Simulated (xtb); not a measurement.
# GFN1-xTB run of C4H8O (isobutyraldehyde)

What is the vertical singlet–triplet gap of C4H8O (isobutyraldehyde) at GFN1-xTB? 

Program for the calculation: xtb 6.7.1 later snapshot.

10 further runs of the same task are left out: 10 set aside as unsound or not needed.

## 1. Starting point

C4H8O has 13 atoms, charge 0, and is taken as a singlet. SMILES: `CC(C)C=O`. The coordinates come from a GFN2-xTB relaxation. This is one conformer, not always the lowest.

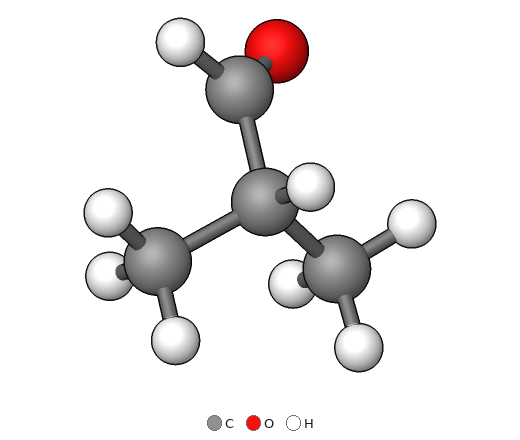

Viewed from a chosen angle; carbon grey, oxygen red, hydrogen white.

## 2. Energy and gradient at GFN1-xTB

start.xyz reads:

```xyz
13
start
C     -1.38556000    -0.06721000     0.18013000
C      0.12559000    -0.30690000     0.23176000
C      0.74890000    -0.32488000    -1.15940000
C      0.77190000     0.73166000     1.11111000
O      1.72854000     1.39593000     0.83199000
H     -1.86623000    -0.84893000    -0.40215000
H     -1.81293000    -0.06785000     1.18033000
H     -1.59891000     0.89112000    -0.28834000
H      0.30353000    -1.27141000     0.72636000
H      0.57864000     0.62711000    -1.65677000
H      1.82222000    -0.48122000    -1.08767000
H      0.31562000    -1.11869000    -1.76231000
H      0.26869000     0.84128000     2.09497000
```

Started as:

```bash
$ xtb start.xyz --chrg 0 --grad --gfn 1 > run.log
```

Output:

```text
* xtb version 6.7.1
   ID    Z sym.   atoms
    1    6 C      1-4
    2    8 O      5
    3    1 H      6-13

           -------------------------------------------------
          |                Calculation Setup                |
           -------------------------------------------------

          program call               : xtb start.xyz --chrg 0 --grad --gfn 1
          coordinate file            : start.xyz
          omp threads                :                     1

           -------------------------------------------------
          |                 G F N 1 - x T B                 |
           -------------------------------------------------

      * Hamiltonian:
        H0-scaling (s, p, d)           1.850000    2.250000    2.000000
        zeta-weighting                 0.000000
      * Dispersion:
        s8                             2.400000
        a1                             0.630000
        a2                             5.000000
        s9                             0.000000
      * Repulsion:
        kExp                           1.500000
        rExp                           1.000000
      * Coulomb:
        alpha                          2.000000
        third order                    atomic
        anisotropic                    false
      * Halogen bond correction:
        rad-scale                      1.300000
        damping                        0.440000

          ...................................................
          :                      SETUP                      :
          :.................................................:
          :  # basis functions                  36          :
          :  # atomic orbitals                  36          :
          :  # shells                           26          :
          :  # electrons                        30          :
          :  # halogen bonds                     0          :
          :  max. iterations                   250          :
          :  Hamiltonian                  GFN1-xTB          :
          :  restarted?                      false          :
          :  GBSA solvation                  false          :
          :  PC potential                    false          :
          :  electronic temp.          300.0000000     K    :
          :  accuracy                    1.0000000          :
          :  -> integral cutoff          0.2500000E+02      :
          :  -> integral neglect         0.1000000E-07      :
          :  -> SCF convergence          0.1000000E-05 Eh   :
          :  -> wf. convergence          0.2000000E-04 e    :
          :  Broyden damping             0.4000000          :
          :  net charge                          0          :
          :  unpaired electrons                  0          :
          ...................................................

 iter      E             dE          RMSdq      gap      omega  full diag
   1    -17.5854223 -0.175854E+02  0.784E+00    5.14       0.0  T
   2    -17.6628862 -0.774639E-01  0.472E+00    4.12       1.0  T
   3    -17.6614814  0.140476E-02  0.150E+00    4.39       1.0  T
   4    -17.6673309 -0.584944E-02  0.195E-01    4.15       1.0  T
   5    -17.6675778 -0.246917E-03  0.476E-02    4.23       1.0  T
   6    -17.6676028 -0.249694E-04  0.535E-03    4.21       5.2  T
   7    -17.6676029 -0.136856E-06  0.158E-03    4.21      17.5  T
   8    -17.6676029 -0.251934E-07  0.581E-04    4.21      47.7  T
   9    -17.6676029 -0.293436E-08  0.838E-05    4.21     331.1  T
  10    -17.6676029 -0.900187E-10  0.167E-05    4.21    1662.5  T

   *** convergence criteria satisfied after 10 iterations ***

         #    Occupation            Energy/Eh            Energy/eV
      -------------------------------------------------------------
         1        2.0000           -0.7969143             -21.6851
       ...           ...                  ...                  ...
         9        2.0000           -0.5576976             -15.1757
        10        2.0000           -0.5316815             -14.4678
        11        2.0000           -0.5245650             -14.2741
        12        2.0000           -0.5183314             -14.1045
        13        2.0000           -0.4964533             -13.5092
        14        2.0000           -0.4940029             -13.4425
        15        2.0000           -0.4443784             -12.0922 (HOMO)
        16                         -0.2896690              -7.8823 (LUMO)
        17                         -0.1424111              -3.8752
        18                         -0.1331653              -3.6236
        19                         -0.1173527              -3.1933
        20                         -0.1106122              -3.0099
       ...                                ...                  ...
        36                          0.7011178              19.0784
      -------------------------------------------------------------
                  HL-Gap            0.1547093 Eh            4.2099 eV
             Fermi-level           -0.3670237 Eh           -9.9872 eV

 SCC (total)                   0 d,  0 h,  0 min,  0.006 sec
 SCC setup                      ...        0 min,  0.000 sec (  0.918%)
 Dispersion                     ...        0 min,  0.000 sec (  0.463%)
 classical contributions        ...        0 min,  0.000 sec (  0.108%)
 integral evaluation            ...        0 min,  0.001 sec ( 21.416%)
 iterations                     ...        0 min,  0.002 sec ( 32.655%)
 molecular gradient             ...        0 min,  0.003 sec ( 42.716%)
 printout                       ...        0 min,  0.000 sec (  1.580%)

         :::::::::::::::::::::::::::::::::::::::::::::::::::::
         ::                     SUMMARY                     ::
         :::::::::::::::::::::::::::::::::::::::::::::::::::::
         :: total energy             -17.457479570803 Eh    ::
         :: gradient norm              0.009897803349 Eh/a0 ::
         :: HOMO-LUMO gap              4.209855472026 eV    ::
         ::.................................................::
         :: SCC energy               -17.667602924784 Eh    ::
         :: -> electrostatic           0.046094354915 Eh    ::
         :: repulsion energy           0.214214861657 Eh    ::
         :: dispersion energy         -0.004091507675 Eh    ::
         :: halogen bond corr.         0.000000000000 Eh    ::
         :: add. restraining           0.000000000000 Eh    ::
         :: total charge              -0.000000000000 e     ::
         :::::::::::::::::::::::::::::::::::::::::::::::::::::

           -------------------------------------------------
          |                Property Printout                |
           -------------------------------------------------

    * Orbital Energies and Occupations

         #    Occupation            Energy/Eh            Energy/eV
      -------------------------------------------------------------
         1        2.0000           -0.7969143             -21.6851
       ...           ...                  ...                  ...
         3        2.0000           -0.6541857             -17.8013
         4        2.0000           -0.6495561             -17.6753
         5        2.0000           -0.6204426             -16.8831
         6        2.0000           -0.6066741             -16.5084
         7        2.0000           -0.5878691             -15.9967
         8        2.0000           -0.5703260             -15.5194
         9        2.0000           -0.5576976             -15.1757
        10        2.0000           -0.5316815             -14.4678
        11        2.0000           -0.5245650             -14.2741
        12        2.0000           -0.5183314             -14.1045
        13        2.0000           -0.4964533             -13.5092
        14        2.0000           -0.4940029             -13.4425
        15        2.0000           -0.4443784             -12.0922 (HOMO)
        16                         -0.2896690              -7.8823 (LUMO)
        17                         -0.1424111              -3.8752
        18                         -0.1331653              -3.6236
        19                         -0.1173527              -3.1933
        20                         -0.1106122              -3.0099
        21                         -0.0784647              -2.1351
        22                         -0.0743613              -2.0235
        23                         -0.0549909              -1.4964
        24                         -0.0533216              -1.4510
        25                          0.0768698               2.0917
        26                          0.0863051               2.3485
       ...                                ...                  ...
        36                          0.7011178              19.0784
      -------------------------------------------------------------
                  HL-Gap            0.1547093 Eh            4.2099 eV
             Fermi-level           -0.3670237 Eh           -9.9872 eV

  Mulliken/CM5 charges         n(s)   n(p)   n(d)
     1     -0.08957 -0.23969   1.010  3.079  0.000
     2     -0.04035 -0.10865   1.060  2.981  0.000
     3     -0.08253 -0.23132   1.005  3.077  0.000
     4      0.38972  0.37445   1.051  2.559  0.000
     5     -0.46690 -0.52520   1.726  4.741  0.000
     6      0.04098  0.09344   0.959  0.000  0.000
     7      0.03355  0.08603   0.966  0.000  0.000
     8      0.04040  0.09357   0.960  0.000  0.000
     9      0.04613  0.10485   0.954  0.000  0.000
    10      0.04190  0.09644   0.958  0.000  0.000
    11      0.04747  0.10233   0.953  0.000  0.000
    12      0.03004  0.08253   0.970  0.000  0.000
    13      0.00915  0.07121   0.991  0.000  0.000

Wiberg/Mayer (AO) data.
largest (>0.10) Wiberg bond orders for each atom

 ---------------------------------------------------------------------------
     #   Z sym  total        # sym  WBO       # sym  WBO       # sym  WBO
 ---------------------------------------------------------------------------
     1   6      3.995 --     2      0.990     8      0.987     7      0.986
                             6      0.985
     2   6      3.994 --     3      1.008     4      0.990     1      0.990
                             9      0.944
     3   6      3.995 --     2      1.008    12      0.988    10      0.986
                            11      0.983
     4   6      3.843 --     5      1.859     2      0.990    13      0.940
     5   8      2.019 --     4      1.859
     6   1      1.003 --     1      0.985
     7   1      1.003 --     1      0.986
     8   1      1.002 --     1      0.987
     9   1      1.005 --     2      0.944
    10   1      1.002 --     3      0.986
    11   1      1.005 --     3      0.983
    12   1      1.004 --     3      0.988
    13   1      1.010 --     4      0.940
 ---------------------------------------------------------------------------

Topologies differ in total number of bonds
Writing topology from bond orders to xtbtopo.mol

 dipole moment from electron density (au)
     X       Y       Z
  -1.1777  -0.9192   0.1527  total (Debye):    3.817

           -------------------------------------------------
          | TOTAL ENERGY              -17.457479570803 Eh   |
          | GRADIENT NORM               0.009897803349 Eh/α |
          | HOMO-LUMO GAP               4.209855472026 eV   |
           -------------------------------------------------

------------------------------------------------------------------------
------------------------------------------------------------------------
 total:
 * wall-time:     0 d,  0 h,  0 min,  0.011 sec
 *  cpu-time:     0 d,  0 h,  0 min,  0.011 sec
 * ratio c/w:     1.000 speedup
 SCF:
 * wall-time:     0 d,  0 h,  0 min,  0.006 sec
 *  cpu-time:     0 d,  0 h,  0 min,  0.006 sec
 * ratio c/w:     1.000 speedup
```

Standard error:

```text
normal termination of xtb
```

It took 0.022 s on 1 thread of Arm Neoverse V2, shared host.

[end of part 1 of 2]
